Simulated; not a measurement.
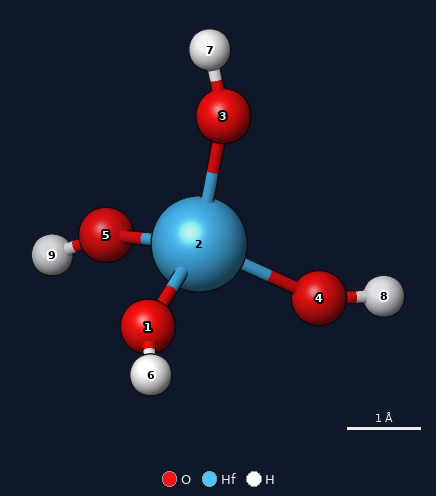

**Figure 1.** The starting structure (ball-and-stick view, seen at a tilt; atoms are numbered from 1 in the order of the input). Sticks mark near contacts.

## Run report: HfH$_{4}$O$_{4}$ (charge −1), geometry relaxation

System: HfH$_{4}$O$_{4}$, charge −1, multiplicity 2.
Method: wB97X-V/def2-SVP, UKS, core potentials def2-SVP.

The geometry comes from this level: PBE0-D4/def2-TZVP. Figures and captions count atoms from 1; the log counts them from 0 in places.

**Input**
```yaml
crystal:
  periodic: [false, false, false]
  atoms:
    - {symbol: O, position_ang: [-0.465480, 0.093230, 1.875660]}
    - {symbol: Hf, position_ang: [-0.000030, -0.000030, -0.000040]}
    - {symbol: O, position_ang: [1.882280, 0.386640, -0.225910]}
    - {symbol: O, position_ang: [-0.373310, -1.778130, -0.665360]}
    - {symbol: O, position_ang: [-1.043620, 1.298150, -0.984570]}
    - {symbol: H, position_ang: [-0.650000, -0.255480, 2.740830]}
    - {symbol: H, position_ang: [2.637200, 0.928630, -0.427210]}
    - {symbol: H, position_ang: [-0.213580, -2.562040, -1.179310]}
    - {symbol: H, position_ang: [-1.773460, 1.889040, -1.134080]}
basis:
  gaussian: {orbitals: def2-SVP}
total_charge: -1
magnetization: {spin_polarized: true, initial_magnetization: 1}
relax: {}
hamiltonian: {xc: {name: wB97X-V}}
```

Hardware: 1 thread of Arm Neoverse V2, 24 GiB of memory available, shared host.

Launch command:
```bash
dft run run.yaml --threads 1 --pin off --max-ram 3480MiB --events-out events.jsonl --progress --plain --runs-dir runs
```

**Output**
```
The last accepted step is kept in runs//last_step.txt (removed where the run ends without a failure and the disk answers)
Functional definition: wB97X-V
  name "wB97X-V"
  parameter omega = 0.3/bohr
  parameter cx = 0.167
  parameter cx1 = 0.603
  parameter cx2 = 1.194
  parameter css0 = 0.556
  parameter css1 = -0.257
  parameter cos0 = 1.219
  parameter cos1 = -1.850
  parameter b = 6.0
  parameter c = 0.01
  exchange = spin_sum(e_x_unif_sr(omega)*poly(b97_u_x, 1 - cx, cx1, cx2)) + cx*exact_x_sr(omega) + exact_x_lr(omega)
  correlation = spin_sum(e_c_pw_same_spin*poly(b97_u_same, css0, css1))
      + integral(e_c_pw_opposite_spin*poly(b97_u_opposite, cos0, cos1)) + vv10(b, c)
1113 factors; integrals over basis functions are off by at most 2.2e-4 eV
293 factors; integrals over basis functions are off by at most 4.2e-6 eV
mean field evaluation 1: about -9547.9147 eV, gradient 4.3e1 eV
mean field evaluation 2: about -9546.1894 eV, gradient 5.2e1 eV
mean field evaluation 4: about -9555.1027 eV, gradient 9.1e-1 eV
mean field evaluation 8: about -9555.1473 eV, gradient 1.7e-2 eV
mean field evaluation 16: about -9555.1473 eV, gradient 2.5e-4 eV
mean field evaluation 32: about -9554.6180 eV, gradient 3.1e0 eV
mean field -9555.14730106 eV, -351.1451866026 hartree, gradient 2.2e-5 eV, S^2 0.750598; 4 other end points of the search recorded, 0 dependent functions left out
the calculation of the forces begins
reference -9555.14730134 eV, -351.1451866128 hartree; 25, 24 occupied and 83, 84 virtual orbitals, 1113 factors
relax step   1: F+E_penalty+E_count = -9555.14730106 eV  Δ(F+E_penalty+E_count) = +0.000e0 eV  max|allowed force component| = 3.288e-1 eV/Å  Δτ_max = 0.0000 Å  (65 SCF iters, accepted)
these checks for a lower state are left out or cut short: starts, cluster_reference, orbital_swaps, neighbouring_geometries, increment
1113 factors; integrals over basis functions are off by at most 2.3e-4 eV
293 factors; integrals over basis functions are off by at most 4.2e-6 eV
mean field -9555.18042555 eV, -351.1464039052 hartree, gradient 2.0e-5 eV, S^2 0.750609; 0 other end points of the search recorded, 0 dependent functions left out
[... from here on the field's lines of each further geometry are left out, up to the last ...]
relax step   2: F+E_penalty+E_count = -9555.18042555 eV  Δ(F+E_penalty+E_count) = -3.312e-2 eV  max|allowed force component| = 1.577e-1 eV/Å  Δτ_max = 0.0278 Å  (48 SCF iters, accepted)
relax step   3: F+E_penalty+E_count = -9555.18792773 eV  Δ(F+E_penalty+E_count) = -7.502e-3 eV  max|allowed force component| = 1.001e-1 eV/Å  Δτ_max = 0.0211 Å  (49 SCF iters, accepted)
relax step   4: F+E_penalty+E_count = -9555.18044816 eV  Δ(F+E_penalty+E_count) = +7.480e-3 eV  max|allowed force component| = 1.282e0 eV/Å  Δτ_max = 0.1952 Å  (53 SCF iters, rejected (line search))
relax step   5: F+E_penalty+E_count = -9555.22959828 eV  Δ(F+E_penalty+E_count) = -4.167e-2 eV  max|allowed force component| = 4.273e-1 eV/Å  Δτ_max = 0.0957 Å  (53 SCF iters, accepted)
relax step   6: F+E_penalty+E_count = -9555.27423948 eV  Δ(F+E_penalty+E_count) = -4.464e-2 eV  max|allowed force component| = 6.422e-1 eV/Å  Δτ_max = 0.0974 Å  (52 SCF iters, accepted)
relax step   7: F+E_penalty+E_count = -9555.37173989 eV  Δ(F+E_penalty+E_count) = -9.750e-2 eV  max|allowed force component| = 8.016e-1 eV/Å  Δτ_max = 0.1428 Å  (50 SCF iters, accepted)
relax step   8: F+E_penalty+E_count = -9555.59020379 eV  Δ(F+E_penalty+E_count) = -2.185e-1 eV  max|allowed force component| = 1.009e0 eV/Å  Δτ_max = 0.1950 Å  (48 SCF iters, accepted)
relax step   9: F+E_penalty+E_count = -9555.80392583 eV  Δ(F+E_penalty+E_count) = -2.137e-1 eV  max|allowed force component| = 1.326e0 eV/Å  Δτ_max = 0.1968 Å  (45 SCF iters, accepted)
relax step  10: F+E_penalty+E_count = -9555.91175268 eV  Δ(F+E_penalty+E_count) = -1.078e-1 eV  max|allowed force component| = 1.537e0 eV/Å  Δτ_max = 0.1948 Å  (44 SCF iters, accepted)
relax step  11: F+E_penalty+E_count = -9555.97296682 eV  Δ(F+E_penalty+E_count) = -6.121e-2 eV  max|allowed force component| = 8.619e-1 eV/Å  Δτ_max = 0.1949 Å  (44 SCF iters, accepted)
relax step  12: F+E_penalty+E_count = -9556.01846619 eV  Δ(F+E_penalty+E_count) = -4.550e-2 eV  max|allowed force component| = 9.348e-1 eV/Å  Δτ_max = 0.1492 Å  (44 SCF iters, accepted)
relax step  13: F+E_penalty+E_count = -9556.05092864 eV  Δ(F+E_penalty+E_count) = -3.246e-2 eV  max|allowed force component| = 7.779e-1 eV/Å  Δτ_max = 0.1395 Å  (40 SCF iters, accepted)
relax step  14: F+E_penalty+E_count = -9556.06208623 eV  Δ(F+E_penalty+E_count) = -1.116e-2 eV  max|allowed force component| = 3.123e-1 eV/Å  Δτ_max = 0.1921 Å  (44 SCF iters, accepted)
relax step  15: F+E_penalty+E_count = -9556.06438321 eV  Δ(F+E_penalty+E_count) = -2.297e-3 eV  max|allowed force component| = 2.999e-1 eV/Å  Δτ_max = 0.0520 Å  (42 SCF iters, accepted)
relax step  16: F+E_penalty+E_count = -9556.04643926 eV  Δ(F+E_penalty+E_count) = +1.794e-2 eV  max|allowed force component| = 1.104e0 eV/Å  Δτ_max = 0.1987 Å  (45 SCF iters, rejected (line search))
relax step  17: F+E_penalty+E_count = -9556.07005101 eV  Δ(F+E_penalty+E_count) = -5.668e-3 eV  max|allowed force component| = 2.775e-1 eV/Å  Δτ_max = 0.0993 Å  (40 SCF iters, accepted)
relax step  18: F+E_penalty+E_count = -9556.07923891 eV  Δ(F+E_penalty+E_count) = -9.188e-3 eV  max|allowed force component| = 9.680e-2 eV/Å  Δτ_max = 0.0500 Å  (39 SCF iters, accepted)
relax step  19: F+E_penalty+E_count = -9556.07993809 eV  Δ(F+E_penalty+E_count) = -6.992e-4 eV  max|allowed force component| = 4.804e-2 eV/Å  Δτ_max = 0.0287 Å  (41 SCF iters, accepted)
relax step  20: F+E_penalty+E_count = -9556.08018073 eV  Δ(F+E_penalty+E_count) = -2.426e-4 eV  max|allowed force component| = 4.073e-2 eV/Å  Δτ_max = 0.0121 Å  (40 SCF iters, accepted)
relax step  21: F+E_penalty+E_count = -9556.08029267 eV  Δ(F+E_penalty+E_count) = -1.119e-4 eV  max|allowed force component| = 3.046e-2 eV/Å  Δτ_max = 0.0175 Å  (40 SCF iters, accepted)
the calculation of the forces begins
reference -9556.08031215 eV, -351.1794741276 hartree; 25, 24 occupied and 83, 84 virtual orbitals, 1113 factors
relax step  22: F+E_penalty+E_count = -9556.08031213 eV  Δ(F+E_penalty+E_count) = -1.946e-5 eV  max|allowed force component| = 7.368e-3 eV/Å  Δτ_max = 0.0036 Å  (34 SCF iters, accepted)
```

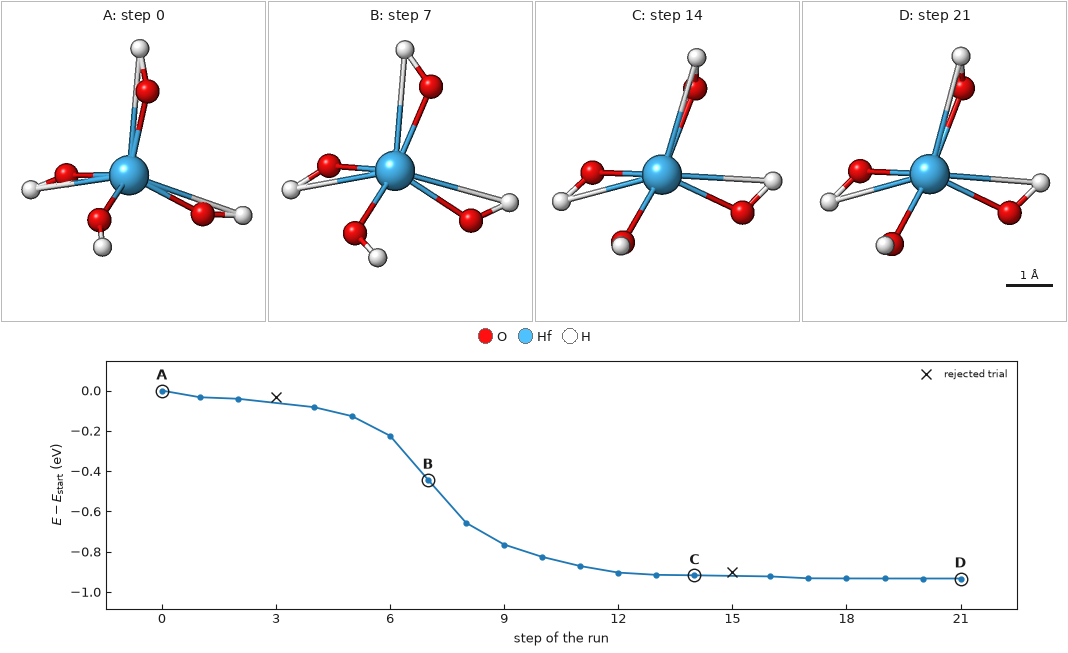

**Figure 2.** Frames of the relaxation (ball-and-stick view, seen at a tilt) above the curves, on which the letters mark them (the first geometry is step 0 here and step 1 in the log).

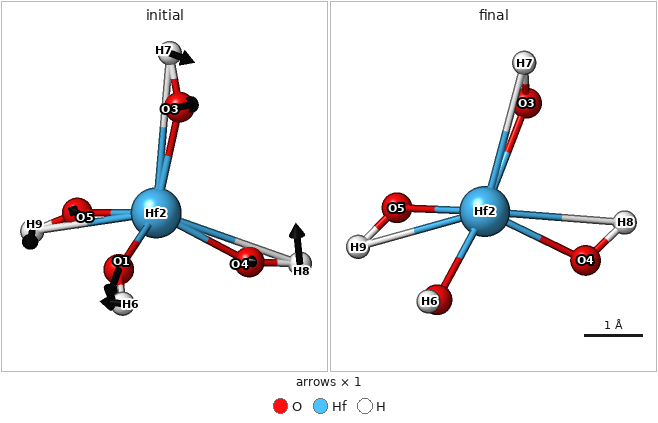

**Figure 3.** Before (left) and after (right) the relaxation, at one scale (ball-and-stick view, seen at a tilt). The black arrows give the displacements, at true length. The largest moves after the best rigid fit, 0.78 Å, are those of H8 and H9. By element the largest moves are H 0.78 Å, O 0.72 Å, Hf 0.06 Å. Distances before and after: Hf2–H8 2.828 → 2.543 Å, Hf2–H7 2.828 → 2.695 Å, Hf2–O3 1.935 → 2.014 Å, O4–H8 0.951 → 0.965 Å. Among the angles that change: Hf2–O5–H9 155.6° → 112.5°, Hf2–H8–O4 16.4° → 47.0°, Hf2–O3–H7 155.6° → 126.2°. Over 21 geometry steps the energy falls by 0.933 eV. The largest force component goes from 0.33 to 0.0074 eV/Å. The line search rejected the trial steps at points 3, 15 (counted from 0) and went back. (Atoms are counted from 1 in the order of the input.)

```
1113 factors; integrals over basis functions are off by at most 2.6e-4 eV
293 factors; integrals over basis functions are off by at most 5.0e-6 eV
mean field -9556.08031213 eV, -351.1794741269 hartree, gradient 1.9e-5 eV, S^2 0.750661; 1 other end points of the search recorded, 0 dependent functions left out
the calculation of the forces begins
reference -9556.08031215 eV, -351.1794741276 hartree; 25, 24 occupied and 83, 84 virtual orbitals, 1113 factors
Total energy: -9556.08031215 eV, -351.1794741276 hartree
Atom 0 at    -1.167110     0.075952     1.658652 Å, force     0.002470     0.000827     0.003897 eV/Å
Atom 1 at     0.039801     0.013982     0.047194 Å, force     0.003486     0.000324     0.002912 eV/Å
Atom 2 at     1.819602     0.151516    -0.885862 Å, force    -0.000767    -0.001422     0.001417 eV/Å
Atom 3 at    -0.237500    -1.892245    -0.533150 Å, force     0.000709     0.000538    -0.000511 eV/Å
Atom 4 at    -0.971136     1.474101    -0.897864 Å, force    -0.000412     0.000022    -0.000350 eV/Å
Atom 5 at    -0.887090     0.155101     2.573262 Å, force    -0.001883    -0.000243    -0.007368 eV/Å
Atom 6 at     2.643183     0.450542    -0.494336 Å, force    -0.002564    -0.000542    -0.000669 eV/Å
Atom 7 at     0.486089    -2.220751    -1.081246 Å, force     0.000396    -0.000435    -0.000331 eV/Å
Atom 8 at    -1.725839     1.791812    -0.386641 Å, force    -0.001434     0.000931     0.001004 eV/Å
Dipole moment:    -0.076758    -0.027024    -0.091094 e Å
```

**Trajectory as extended XYZ (Å, eV, eV/Å), 11 of the 22 frames kept, from step=1 to step=22**
```
9
Properties=species:S:1:pos:R:3:forces:R:3 step=1 energy=-9555.14730
O    -0.4655    0.0932    1.8757   -0.0879   0.2338   0.2627
Hf    0.0000    0.0000    0.0000    0.0010   0.0004   0.0003
O     1.8823    0.3866   -0.2259    0.3288  -0.1522   0.0179
O    -0.3733   -1.7781   -0.6654   -0.2377  -0.2733   0.0270
O    -1.0436    1.2981   -0.9846   -0.0042   0.1910  -0.3085
H    -0.6500   -0.2555    2.7408   -0.0709  -0.1842   0.3268
H     2.6372    0.9286   -0.4272    0.2707   0.2517  -0.0939
H    -0.2136   -2.5620   -1.1793    0.1071  -0.2940  -0.2180
H    -1.7735    1.8890   -1.1341   -0.3069   0.2267  -0.0142
9
Properties=species:S:1:pos:R:3:forces:R:3 step=3 energy=-9555.18793
O    -0.4856    0.1026    1.8943   -0.0199   0.1001  -0.0007
Hf    0.0002    0.0001   -0.0001    0.0042   0.0015  -0.0003
O     1.9066    0.3786   -0.2399    0.0295  -0.0971   0.0149
O    -0.3783   -1.8054   -0.6575   -0.0821  -0.0155   0.0609
O    -1.0430    1.3240   -0.9971    0.0672   0.0105  -0.0751
H    -0.6816   -0.2748    2.7533    0.0110  -0.0679  -0.0490
H     2.6500    0.9415   -0.4619   -0.0670   0.0490  -0.0165
H    -0.1870   -2.5900   -1.1738    0.0685   0.0488  -0.0128
H    -1.7813    1.9234   -1.1173   -0.0115  -0.0294   0.0786
9
Properties=species:S:1:pos:R:3:forces:R:3 step=5 energy=-9555.22960
O    -0.5330    0.1466    1.8838   -0.1512  -0.1052   0.3913
Hf    0.0032    0.0013   -0.0005    0.0414   0.0125  -0.0064
O     1.9218    0.3230   -0.2699    0.3580   0.1711  -0.1211
O    -0.3971   -1.8261   -0.5998    0.0314  -0.3914  -0.1655
O    -0.9936    1.3559   -1.0150   -0.2938   0.3096  -0.0975
H    -0.7378   -0.3318    2.7008    0.1051   0.1371  -0.4273
H     2.5996    0.9614   -0.5370   -0.3858  -0.2308   0.0976
H    -0.1029   -2.5784   -1.1343   -0.0468   0.3966   0.2288
H    -1.7602    1.9481   -1.0282    0.3416  -0.2995   0.0999
9
Properties=species:S:1:pos:R:3:forces:R:3 step=7 energy=-9555.37174
O    -0.7112    0.2131    1.8246   -0.4565  -0.5954   0.6785
Hf    0.0442    0.0194   -0.0051    0.2155   0.2145   0.1398
O     1.9782    0.1943   -0.3892    0.5779   0.5508  -0.5162
O    -0.4084   -1.8647   -0.4360    0.3852  -0.8016  -0.4285
O    -0.9046    1.4321   -1.0163   -0.7878   0.6300   0.1087
H    -0.8601   -0.4503    2.5321    0.1747   0.5695  -0.7021
H     2.4802    0.9791   -0.7013   -0.5215  -0.6889   0.2962
H     0.0743   -2.5015   -1.0059   -0.3526   0.6241   0.5217
H    -1.6926    1.9785   -0.8028    0.7650  -0.5029  -0.0981
9
Properties=species:S:1:pos:R:3:forces:R:3 step=9 energy=-9555.80393
O    -1.0657    0.1766    1.7458    0.1409  -0.9327   0.5982
Hf    0.1110    0.1010    0.0913   -0.1003  -0.2931   0.0038
O     1.9836    0.0589   -0.7328    0.2578   1.2243  -0.2387
O    -0.2891   -1.8568   -0.2841    0.2314   0.2385   0.0833
O    -0.8611    1.4918   -0.9712    0.0270   0.1461   0.0952
H    -0.9187   -0.4969    2.4521   -0.1836   0.9148  -0.7818
H     2.4501    0.9359   -0.7562   -0.5752  -1.3257   0.1287
H     0.2041   -2.4131   -0.8988    0.0613   0.1460   0.0866
H    -1.6142    2.0025   -0.6462    0.1408  -0.1182   0.0247
9
Properties=species:S:1:pos:R:3:forces:R:3 step=11 energy=-9555.97297
O    -1.2530    0.1670    1.6303    0.5655  -0.4895   0.4200
Hf    0.0627    0.0690    0.0518   -0.4228  -0.3386   0.1415
O     1.8283    0.0006   -0.9715    0.2591   0.5337   0.2182
O    -0.1730   -1.9216   -0.2876    0.8619  -0.2888  -0.6315
O    -0.8663    1.5981   -0.8725   -0.4864   0.4001   0.2857
H    -1.0277   -0.3175    2.4510   -0.2587   0.4615  -0.6592
H     2.4853    0.6867   -0.7609   -0.2610  -0.4226  -0.1792
H     0.5487   -2.3218   -0.8367   -0.8611   0.5802   0.7149
H    -1.6051    2.0394   -0.4039    0.6034  -0.4360  -0.3105
9
Properties=species:S:1:pos:R:3:forces:R:3 step=14 energy=-9556.06209
O    -1.1579    0.0913    1.6558    0.0363   0.0401  -0.0111
Hf    0.0296    0.0361    0.0281   -0.1942   0.0116  -0.2606
O     1.8074    0.2042   -0.9043    0.0973  -0.0278   0.1063
O    -0.2623   -1.8582   -0.5809    0.1437   0.0297   0.0773
O    -1.0421    1.4419   -0.9523    0.0793  -0.0436   0.3123
H    -0.8623    0.0838    2.5694   -0.0027   0.0161  -0.0286
H     2.6480    0.3894   -0.4746   -0.1066   0.0072  -0.0506
H     0.5339   -2.2368   -0.9788   -0.0859   0.0323  -0.0290
H    -1.6942    1.8484   -0.3623    0.0328  -0.0656  -0.1161
9
Properties=species:S:1:pos:R:3:forces:R:3 step=16 energy=-9556.04644 accepted=F
O    -1.2038    0.1090    1.6252    0.1240  -0.0543   0.2237
Hf    0.0324    0.0137    0.0292   -0.1018  -0.0152   0.0508
O     1.8136    0.0792   -0.9252    1.1036   0.7269   0.5091
O    -0.2302   -1.9215   -0.4708    0.2320  -0.0954  -0.1835
O    -0.9407    1.5219   -0.8819   -0.1192   0.0912   0.0008
H    -0.9145    0.0092    2.5394   -0.0955   0.0478  -0.1740
H     2.5969    0.5611   -0.5630   -1.0598  -0.7009  -0.5177
H     0.5229   -2.2631   -0.9812   -0.2350   0.1092   0.1555
H    -1.6765    1.8906   -0.3716    0.1518  -0.1093  -0.0648
9
Properties=species:S:1:pos:R:3:forces:R:3 step=18 energy=-9556.07924
O    -1.1566    0.0968    1.6564   -0.0169  -0.0129   0.0511
Hf    0.0333    0.0186    0.0351    0.0008   0.0206   0.0020
O     1.8193    0.1576   -0.8812    0.0968   0.0273   0.0142
O    -0.2462   -1.8822   -0.5536    0.0296  -0.0437  -0.0182
O    -0.9965    1.4641   -0.9113   -0.0011   0.0083   0.0141
H    -0.8529    0.1451    2.5662   -0.0123   0.0053  -0.0284
H     2.6387    0.4292   -0.4581   -0.0666  -0.0177  -0.0394
H     0.4959   -2.2219   -1.0710   -0.0405   0.0179   0.0182
H    -1.7350    1.7926   -0.3825    0.0101  -0.0050  -0.0136
9
Properties=species:S:1:pos:R:3:forces:R:3 step=20 energy=-9556.08018
O    -1.1664    0.0834    1.6575    0.0041  -0.0090  -0.0407
Hf    0.0380    0.0150    0.0431    0.0005   0.0024   0.0098
O     1.8208    0.1507   -0.8869   -0.0289  -0.0027   0.0044
O    -0.2389   -1.8922   -0.5346   -0.0060   0.0087   0.0057
O    -0.9765    1.4737   -0.9004    0.0073  -0.0022  -0.0052
H    -0.8769    0.1460    2.5699    0.0050   0.0055   0.0268
H     2.6392    0.4501   -0.4852    0.0126   0.0025   0.0010
H     0.4881   -2.2232   -1.0764    0.0063  -0.0035  -0.0055
H    -1.7274    1.7966   -0.3870   -0.0010  -0.0016   0.0038
9
Properties=species:S:1:pos:R:3:forces:R:3 step=22 energy=-9556.08031
O    -1.1671    0.0760    1.6587    0.0025   0.0008   0.0039
Hf    0.0398    0.0140    0.0472    0.0035   0.0003   0.0029
O     1.8196    0.1515   -0.8859   -0.0008  -0.0014   0.0014
O    -0.2375   -1.8922   -0.5332    0.0007   0.0005  -0.0005
O    -0.9711    1.4741   -0.8979   -0.0004   0.0000  -0.0003
H    -0.8871    0.1551    2.5733   -0.0019  -0.0002  -0.0074
H     2.6432    0.4505   -0.4943   -0.0026  -0.0005  -0.0007
H     0.4861   -2.2208   -1.0812    0.0004  -0.0004  -0.0003
H    -1.7258    1.7918   -0.3866   -0.0014   0.0009   0.0010
```

**Summary**

| quantity | value |
| --- | --- |
| outcome | converged |
| total energy | −351.179474 hartree |
| basis functions | 108 |
| largest force | 0.008 eV/Å |
| ⟨S²⟩ | 0.751 |
| SCF solution under orbital rotations | stable |
| wall time | 11 min |
| peak memory | 0.56 GiB |
